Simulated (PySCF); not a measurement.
# C8H9+: a tour of settings

Which settings matter for C8H9+ (`[CH2+]c1cccc(C)c1`)?

Computed with PySCF 2.14.0, with density-fitted response routines of our own, on a single molecule, in the gas phase or a continuum. Atoms are numbered from 0 throughout.

## (1) Starting geometry

17 atoms, charge 1, multiplicity 1; geometry from: GFN2-xTB.

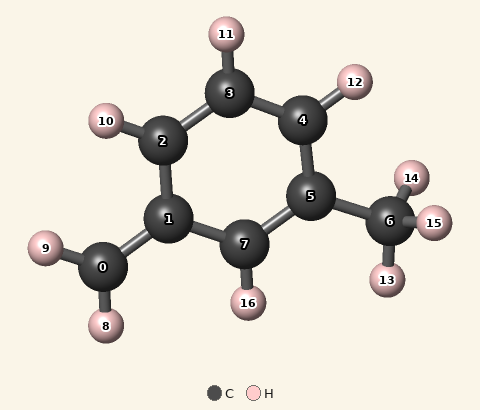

As it starts; carbon dark grey, hydrogen pink, atoms numbered.

## (2) Shielding tensors: PBE0/pcSseg-1

The job: settings as JSON, then the geometry in Å.

```
{"job": {"kind": "nmr", "xc": "PBE0", "basis": "pcSseg-1"}, "charge": 1, "multiplicity": 1}
C      2.452375    -1.170589     0.249461
C      1.360324    -0.360737     0.146448
C      1.500211     1.070261     0.206256
C      0.391207     1.865592     0.100183
C     -0.871813     1.287852    -0.068184
C     -1.062310    -0.107762    -0.128316
C     -2.433297    -0.658341    -0.299596
C      0.046868    -0.915925    -0.022361
H      2.365020    -2.246759     0.206580
H      3.445587    -0.764989     0.375797
H      2.484114     1.495010     0.336090
H      0.481819     2.940480     0.144556
H     -1.737261     1.931188    -0.156187
H     -2.430537    -1.744032    -0.293795
H     -3.084357    -0.303599     0.498194
H     -2.861237    -0.314921    -1.240602
H     -0.053711    -1.990700    -0.064434
```

Level: GIAO PBE0/pcSseg-1 NMR shielding, non-relativistic, gas phase.

Run with:

```console
OMP_NUM_THREADS=1 python probes_run.py task.json out
```

The driver reads the jobs from task.json and runs them one after another.

What it wrote:

```text
coarse grid: 14272 points
cycle   1  E = -309.4809484525  dE =  1.472e+00  |g| = 2.761e-01  |ddm| = 3.970e+00
cycle   2  E = -309.4667882255  dE =  1.416e-02  |g| = 3.536e-01  |ddm| = 8.054e-01
cycle   3  E = -309.4999474479  dE = -3.316e-02  |g| = 1.165e-01  |ddm| = 4.189e-01
cycle   4  E = -309.5035723429  dE = -3.625e-03  |g| = 4.109e-02  |ddm| = 1.410e-01
cycle   5  E = -309.5040152450  dE = -4.429e-04  |g| = 1.030e-02  |ddm| = 4.339e-02
cycle   6  E = -309.5040403901  dE = -2.515e-05  |g| = 3.238e-03  |ddm| = 1.138e-02
cycle   7  E = -309.5040429822  dE = -2.592e-06  |g| = 9.954e-04  |ddm| = 3.809e-03
final grid: 138016 points
cycle   8  E = -309.5517206608  dE = -4.359e-05  |g| = 7.074e-03  |ddm| = 5.254e-02
cycle   9  E = -309.5517212684  dE = -6.076e-07  |g| = 6.980e-03  |ddm| = 1.593e-02
cycle  10  E = -309.5517335272  dE = -1.226e-05  |g| = 1.733e-03  |ddm| = 8.295e-03
cycle  11  E = -309.5517343937  dE = -8.665e-07  |g| = 3.219e-04  |ddm| = 1.890e-03
cycle  12  E = -309.5517344213  dE = -2.758e-08  |g| = 1.286e-04  |ddm| = 4.016e-04
cycle  13  E = -309.5517344254  dE = -4.074e-09  |g| = 3.030e-05  |ddm| = 1.253e-04
cycle  14  E = -309.5517344256  dE = -1.810e-10  |g| = 1.418e-05  |ddm| = 4.219e-05
converged SCF energy = -309.5517344256

GIAO shielding tensors (ppm)
atom      isotropic    diamagn.    paramagn.     s11        s22        s33       span
  0 C      -22.425     249.812    -272.237   -132.510    -84.623    149.858    282.369
  1 C       38.407     262.775    -224.368    -57.323    -10.261    182.804    240.127
  2 C       24.105     251.451    -227.345    -82.101     -8.995    163.412    245.513
  3 C       45.762     254.206    -208.444    -62.009     22.859    176.436    238.445
  4 C        7.644     252.639    -244.995   -104.665    -36.782    164.379    269.045
  5 C       31.074     262.501    -231.427    -65.654    -15.091    173.969    239.623
  6 C      163.667     243.665     -79.998    148.250    154.753    187.997     39.747
  7 C       25.198     252.250    -227.052    -75.818      4.286    147.126    222.943
  8 H       22.300      28.593      -6.292     17.086     22.340     27.475     10.389
  9 H       22.320      27.684      -5.364     17.399     22.383     27.178      9.780
 10 H       22.954      30.852      -7.898     20.549     21.768     26.545      5.996
 11 H       23.141      28.905      -5.764     20.280     22.994     26.149      5.869
 12 H       22.411      31.308      -8.897     19.202     20.056     27.976      8.774
 13 H       28.935      28.396       0.538     23.956     28.167     34.681     10.726
 14 H       28.569      26.762       1.808     24.317     26.896     34.495     10.177
 15 H       28.547      26.689       1.858     24.440     26.711     34.488     10.048
 16 H       23.086      34.235     -11.149     20.293     20.948     28.016      7.723
```

Wall time 22 s (1 thread of Intel Xeon 6975P-C, shared host); peak memory 0.82 GiB.

The references, computed at this level on geometries of the same kind, shield at (ppm): 1H TMS 31.72, 13C TMS 186.9. Their shielding less the atom's gives the shift. The references are single molecules in the gas phase. Atoms listed in one row are averaged.

```tsv
atoms	environment	σ (ppm)	δ (ppm)
C0	carbocation centre	-22.4	209.4
C4	aromatic CH	7.6	179.3
C2	aromatic CH	24.1	162.8
C7	aromatic CH	25.2	161.7
C5	substituted aromatic carbon	31.1	155.9
C1	substituted aromatic carbon	38.4	148.5
C3	aromatic CH	45.8	141.2
C6	methyl carbon on an aromatic ring	163.7	23.3
H8, H9	hydrogen on a carbocation centre	22.31	9.41
H12	hydrogen on an aromatic CH	22.41	9.31
H10	hydrogen on an aromatic CH	22.95	8.76
H16	hydrogen on an aromatic CH	23.09	8.63
H11	hydrogen on an aromatic CH	23.14	8.58
H13, H14, H15	hydrogen on a methyl carbon on an aromatic ring	28.68	3.03
```

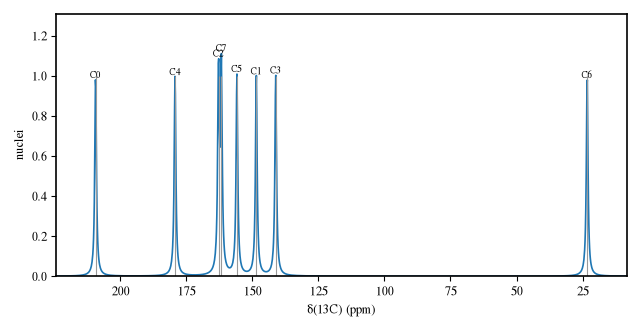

13C lines at the computed shifts, without couplings. Lines are broadened to a width of 0.74 ppm (Lorentzian).

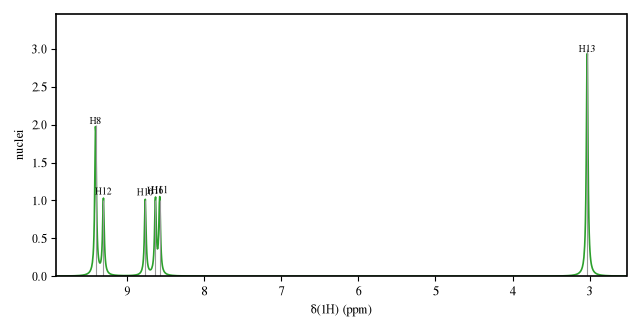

1H lines at the computed shifts, without couplings. Lines are broadened to a width of 0.03 ppm (Lorentzian).

Charges from the same density, by scheme (e):

```tsv
atoms	Mulliken	IAO	Hirshfeld	ESP fit
C0	0.17	-0.07	0.11	-0.10
C1	-0.39	0.00	0.03	0.17
C2	0.09	-0.05	0.04	-0.12
C3	-0.04	-0.13	0.00	-0.12
C4	0.07	-0.01	0.07	-0.04
C5	-0.36	0.04	0.05	0.30
C6	-0.10	-0.44	-0.10	-0.58
C7	0.17	-0.07	0.03	-0.24
```

ESP fit charges:

C0 -0.10; C1 0.17; C2 -0.12; C3 -0.12; C4 -0.04; C5 0.30; C6 -0.58; C7 -0.24; H8 0.20; H9 0.19; H10 0.19; H11 0.19; H12 0.18; H13 0.20; H14 0.19; H15 0.19; H16 0.20

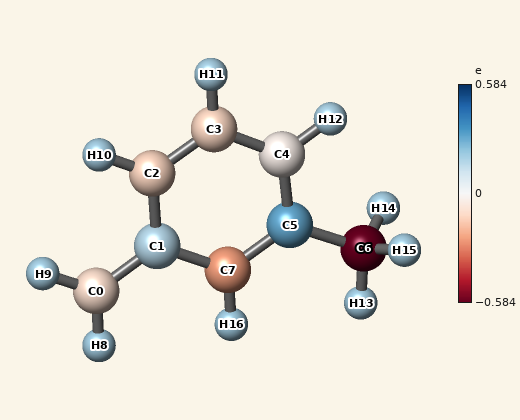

ESP fit charges, as colours on the atoms.

Mayer bond orders: C0–C1 1.65, C1–C2 1.14, C2–C3 1.53, C3–C4 1.36, C4–C5 1.30, C5–C6 1.07, C5–C7 1.49, C7–C1 1.13.

Ring of atoms C1, C2, C3, C4, C5, C7: NICS(0) -1.7, NICS(1) -7.1, NICS(1)zz -14.8 ppm (means of both faces).

## (3) TDDFT and polarisability: PBE0/def2-SVPD

The job, as its differences from that of step 2:

```diff
@@ -1,2 +1,2 @@
-{"job": {"kind": "nmr", "xc": "PBE0", "basis": "pcSseg-1"}, "charge": 1, "multiplicity": 1}
+{"job": {"kind": "uv", "xc": "PBE0", "basis": "def2-SVPD", "nstates": 6, "ntriplets": 2}, "charge": 1, "multiplicity": 1}
 C      2.452375    -1.170589     0.249461
```

Level: TDDFT PBE0/def2-SVPD, vertical, gas phase, core orbitals frozen in the response.

What it wrote:

```text
coarse grid: 14272 points
cycle   1  E = -309.3152102542  dE =  1.394e+00  |g| = 2.701e-01  |ddm| = 1.432e+01
cycle   2  E = -309.3009043365  dE =  1.431e-02  |g| = 3.480e-01  |ddm| = 3.451e+00
cycle   3  E = -309.3336841621  dE = -3.278e-02  |g| = 1.157e-01  |ddm| = 1.056e+00
cycle   4  E = -309.3373149727  dE = -3.631e-03  |g| = 4.228e-02  |ddm| = 4.199e-01
cycle   5  E = -309.3377928059  dE = -4.778e-04  |g| = 1.004e-02  |ddm| = 1.314e-01
cycle   6  E = -309.3378172854  dE = -2.448e-05  |g| = 3.120e-03  |ddm| = 3.836e-02
cycle   7  E = -309.3378197481  dE = -2.463e-06  |g| = 9.579e-04  |ddm| = 9.773e-03
final grid: 138016 points
cycle   8  E = -309.3849432987  dE = -4.559e-05  |g| = 6.676e-03  |ddm| = 3.806e-01
cycle   9  E = -309.3849438032  dE = -5.045e-07  |g| = 6.610e-03  |ddm| = 8.479e-02
cycle  10  E = -309.3849551162  dE = -1.131e-05  |g| = 1.679e-03  |ddm| = 3.199e-02
cycle  11  E = -309.3849559449  dE = -8.287e-07  |g| = 3.075e-04  |ddm| = 4.884e-03
cycle  12  E = -309.3849559709  dE = -2.599e-08  |g| = 1.191e-04  |ddm| = 1.219e-03
cycle  13  E = -309.3849559744  dE = -3.541e-09  |g| = 3.041e-05  |ddm| = 3.833e-04
cycle  14  E = -309.3849559746  dE = -1.858e-10  |g| = 1.428e-05  |ddm| = 1.376e-04
converged SCF energy = -309.3849559746

Static polarisability (au): isotropic 90.859, principal 49.837 93.614 129.125

Singlet excitations
state   eV       nm        f      main configurations
  1   2.7943    443.7   0.02397   H->L 0.98
  2   4.4497    278.6   0.00013   H-2->L 0.90
  3   4.5206    274.3   0.26136   H-1->L 0.90
  4   4.8096    257.8   0.00019   H-3->L 0.83, H-5->L 0.10
  5   5.4335    228.2   0.00008   H-5->L 0.87
  6   5.8718    211.2   0.11693   H-4->L 0.95

Triplet excitations (Tamm-Dancoff, eV): 1.7334 2.3971
```

Wall time 26 s (1 thread of Intel Xeon 6975P-C, shared host); peak memory 1 GiB.

Frontier orbitals and where they lie:

```tsv
orbital	eV	atoms
HOMO−3	-14.86	C6 31 %, C5 12 %, C7 11 %
HOMO−2	-14.67	C6 16 %, C5 14 %, C4 12 %
HOMO−1	-13.46	C4 22 %, C3 20 %, C1 17 %
HOMO	-12.39	C7 22 %, C5 20 %, C2 17 %
LUMO	-8.76	C0 33 %, C4 17 %, C2 12 %
LUMO+1	-5.19	C3 21 %, C5 18 %, C2 18 %
LUMO+2	-4.70	C1 23 %, C0 16 %, C4 15 %
```

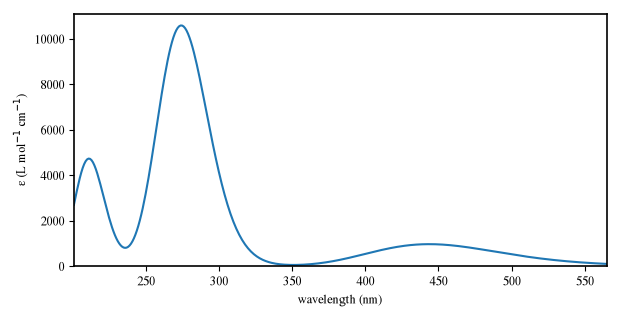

Absorption spectrum: each of the 6 states is a Gaussian band of 0.4 eV half-width at 1/e. Beyond the last state computed it falls off for lack of states.

Further results of this job:

```tsv
property	computed
polarisability (Å³)	13.46
HOMO–LUMO gap (eV)	3.63
−ε(HOMO) (eV)	12.39
```

## (4) Shielding tensors: OLYP/pcSseg-1

The job: settings as JSON, then the geometry in Å.

```
{"job": {"kind": "nmr", "xc": "OLYP", "basis": "pcSseg-1", "pop": true, "scf": {"guess": "1e", "max_cycle": 94}}, "charge": 1, "multiplicity": 1}
C      2.525946    -1.205707     0.256945
C      1.401134    -0.371559     0.150841
C      1.545217     1.102369     0.212444
C      0.402943     1.921560     0.103188
C     -0.897967     1.326488    -0.070230
C     -1.094179    -0.110995    -0.132165
C     -2.506296    -0.678091    -0.308584
C      0.048274    -0.943403    -0.023032
H      2.435971    -2.314162     0.212777
H      3.548955    -0.787939     0.387071
H      2.558637     1.539860     0.346173
H      0.496274     3.028694     0.148893
H     -1.789379     1.989124    -0.160873
H     -2.503453    -1.796353    -0.302609
H     -3.176888    -0.312707     0.513140
H     -2.947074    -0.324369    -1.277820
H     -0.055322    -2.050421    -0.066367
```

Method: GIAO OLYP/pcSseg-1 NMR shielding, non-relativistic, gas phase.

What it wrote:

```text
final grid: 138016 points
cycle   1  E = -201.2264832988  dE =  1.459e+01  |g| = 1.294e+01  |ddm| = 9.312e+01
cycle   2  E = -190.3439116196  dE =  1.088e+01  |g| = 1.443e+01  |ddm| = 9.305e+01
cycle   3  E = -282.5823371258  dE = -9.224e+01  |g| = 7.581e+00  |ddm| = 3.165e+01
cycle   4  E = -283.3111093000  dE = -7.288e-01  |g| = 6.983e+00  |ddm| = 4.025e+01
cycle   5  E = -249.4146844346  dE =  3.390e+01  |g| = 1.079e+01  |ddm| = 5.392e+01
cycle   6  E = -304.8412698419  dE = -5.543e+01  |g| = 2.941e+00  |ddm| = 4.721e+01
cycle   7  E = -301.6455088595  dE =  3.196e+00  |g| = 4.767e+00  |ddm| = 1.275e+01
cycle   8  E = -309.5560183057  dE = -7.911e+00  |g| = 8.751e-01  |ddm| = 9.252e+00
cycle   9  E = -309.6648802610  dE = -1.089e-01  |g| = 6.591e-01  |ddm| = 1.131e+00
cycle  10  E = -309.7801107012  dE = -1.152e-01  |g| = 3.181e-01  |ddm| = 9.322e-01
cycle  11  E = -309.7852333836  dE = -5.123e-03  |g| = 2.782e-01  |ddm| = 5.115e-01
cycle  12  E = -309.8040895660  dE = -1.886e-02  |g| = 1.349e-01  |ddm| = 3.376e-01
cycle  13  E = -309.8089519426  dE = -4.862e-03  |g| = 5.311e-02  |ddm| = 1.532e-01
cycle  14  E = -309.8097990914  dE = -8.471e-04  |g| = 1.532e-02  |ddm| = 5.662e-02
cycle  15  E = -309.8098544513  dE = -5.536e-05  |g| = 7.785e-03  |ddm| = 1.942e-02
cycle  16  E = -309.8098693368  dE = -1.489e-05  |g| = 1.611e-03  |ddm| = 6.958e-03
cycle  17  E = -309.8098700521  dE = -7.153e-07  |g| = 5.199e-04  |ddm| = 1.988e-03
cycle  18  E = -309.8098701114  dE = -5.927e-08  |g| = 2.092e-04  |ddm| = 5.871e-04
cycle  19  E = -309.8098701098  dE =  1.551e-09  |g| = 2.273e-04  |ddm| = 3.951e-04
cycle  20  E = -309.8098701236  dE = -1.380e-08  |g| = 8.514e-05  |ddm| = 2.611e-04
cycle  21  E = -309.8098701255  dE = -1.816e-09  |g| = 4.314e-05  |ddm| = 9.670e-05
cycle  22  E = -309.8098701245  dE =  9.679e-10  |g| = 6.725e-05  |ddm| = 8.649e-05
cycle  23  E = -309.8098701260  dE = -1.496e-09  |g| = 2.350e-06  |ddm| = 6.197e-05
cycle  24  E = -309.8098701260  dE = -2.956e-12  |g| = 1.371e-06  |ddm| = 3.229e-06
converged SCF energy = -309.8098701260

GIAO shielding tensors (ppm)
atom      isotropic    diamagn.    paramagn.     s11        s22        s33       span
  0 C      -18.406     249.033    -267.440   -117.922    -77.671    140.374    258.296
  1 C       29.545     259.773    -230.227    -60.095    -17.665    166.396    226.491
  2 C       20.617     249.766    -229.148    -76.568    -10.362    148.782    225.350
  3 C       37.607     252.547    -214.940    -65.061     17.729    160.153    225.214
  4 C        6.085     251.066    -244.981    -99.410    -32.406    150.071    249.481
  5 C       21.430     259.776    -238.345    -67.607    -24.077    155.975    223.583
  6 C      151.125     244.035     -92.910    136.091    140.475    176.808     40.717
  7 C       21.228     250.725    -229.497    -71.617      0.979    134.323    205.941
  8 H       22.058      27.969      -5.910     17.387     22.142     26.647      9.260
  9 H       22.074      26.794      -4.720     17.667     22.175     26.380      8.713
 10 H       22.502      29.995      -7.493     20.512     21.184     25.809      5.297
 11 H       22.532      28.067      -5.535     20.190     21.962     25.445      5.255
 12 H       22.059      30.480      -8.421     18.861     20.111     27.204      8.343
 13 H       28.020      27.791       0.228     23.743     27.413     32.903      9.160
 14 H       27.655      26.106       1.550     23.928     26.232     32.805      8.877
 15 H       27.636      26.043       1.593     24.031     26.067     32.811      8.780
 16 H       22.614      33.638     -11.024     20.312     20.380     27.150      6.838
```

Wall time 42 s (1 thread of Intel Xeon 6975P-C, shared host); peak memory 0.74 GiB.

All coordinates were scaled by 1.03, so these values belong to a distorted geometry and are kept out of the summary. Its HOMO lies at -11.14 eV, against -12.42 eV in step 2 (PBE0/pcSseg-1), a different level, so the two don't compare directly.

## (5) NMR shieldings: LDA/def2-SVPD

The job: settings as JSON, then the geometry in Å.

```
{"job": {"kind": "nmr", "xc": "LDA", "basis": "def2-SVPD", "pop": false, "scf": {"aux": "sto-3g", "max_cycle": 84}}, "charge": 1, "multiplicity": 1}
C      2.452375    -1.170589     0.249461
C      1.360324    -0.360737     0.146448
C      1.500211     1.070261     0.206256
C      0.391207     1.865592     0.100183
C     -0.871813     1.287852    -0.068184
C     -1.062310    -0.107762    -0.128316
C     -2.433297    -0.658341    -0.299596
C      0.046868    -0.915925    -0.022361
H      2.365020    -2.246759     0.206580
H      3.445587    -0.764989     0.375797
H      2.484114     1.495010     0.336090
H      0.481819     2.940480     0.144556
H     -1.737261     1.931188    -0.156187
H     -2.430537    -1.744032    -0.293795
H     -3.084357    -0.303599     0.498194
H     -2.861237    -0.314921    -1.240602
H     -0.053711    -1.990700    -0.064434
```

Method: GIAO LDA/def2-SVPD NMR shielding, non-relativistic, gas phase.

What it wrote:

```text
final grid: 138016 points
cycle   1  E = -313.1671003287  dE =  5.902e-01  |g| = 3.502e-01  |ddm| = 2.036e+01
cycle   2  E = -313.1599092291  dE =  7.191e-03  |g| = 3.795e-01  |ddm| = 4.610e+00
cycle   3  E = -313.1799929655  dE = -2.008e-02  |g| = 2.914e-01  |ddm| = 2.327e+00
cycle   4  E = -313.2070526958  dE = -2.706e-02  |g| = 1.088e-01  |ddm| = 1.512e+00
cycle   5  E = -313.2104085040  dE = -3.356e-03  |g| = 2.616e-02  |ddm| = 5.970e-01
cycle   6  E = -313.2105930911  dE = -1.846e-04  |g| = 6.045e-03  |ddm| = 1.503e-01
cycle   7  E = -313.2106020141  dE = -8.923e-06  |g| = 1.557e-03  |ddm| = 4.160e-02
cycle   8  E = -313.2106022542  dE = -2.401e-07  |g| = 1.204e-03  |ddm| = 1.298e-02
cycle   9  E = -313.2106026725  dE = -4.183e-07  |g| = 1.802e-04  |ddm| = 4.863e-03
cycle  10  E = -313.2106026793  dE = -6.835e-09  |g| = 1.026e-04  |ddm| = 1.227e-03
cycle  11  E = -313.2106026820  dE = -2.725e-09  |g| = 4.887e-05  |ddm| = 5.192e-04
cycle  12  E = -313.2106026826  dE = -5.456e-10  |g| = 2.599e-05  |ddm| = 2.485e-04
converged SCF energy = -313.2106026826

GIAO shielding tensors (ppm)
atom      isotropic    diamagn.    paramagn.     s11        s22        s33       span
  0 C       86.409     315.671    -229.263     12.274     85.053    161.900    149.626
  1 C      118.865     350.051    -231.186     60.176     86.896    209.523    149.347
  2 C       98.471     324.243    -225.772     27.047     91.762    176.604    149.558
  3 C      117.845     378.591    -260.746     57.214    107.051    189.271    132.056
  4 C       83.477     314.803    -231.327      2.161     71.858    176.410    174.249
  5 C      110.799     318.727    -207.928     56.021     78.000    198.377    142.356
  6 C      166.235     317.430    -151.195    159.682    163.453    175.568     15.885
  7 C       93.945     284.290    -190.345     19.088     94.043    168.705    149.617
  8 H       28.632      34.636      -6.004     26.617     26.645     32.634      6.017
  9 H       28.704      28.410       0.294     26.744     26.744     32.624      5.880
 10 H       28.842      26.346       2.496     25.585     30.197     30.746      5.161
 11 H       29.319      11.122      18.197     25.668     30.333     31.955      6.287
 12 H       28.186      33.041      -4.856     25.277     27.956     31.324      6.047
 13 H       33.677      44.940     -11.264     29.196     33.293     38.541      9.345
 14 H       33.510      36.284      -2.774     29.527     32.205     38.798      9.271
 15 H       33.515      36.338      -2.823     29.639     32.075     38.831      9.192
 16 H       28.648      36.738      -8.091     24.982     29.245     31.716      6.734
```

Wall time 9.6 s (1 thread of Intel Xeon 6975P-C, shared host); peak memory 0.53 GiB.

A normal end doesn't make this result sound: the fitting basis sto-3g is not made for Coulomb and exchange fitting here. Its shieldings differ from those of step 2 (PBE0/pcSseg-1) by up to 109 ppm (C0).

(Part 1 of 2 ends here.)
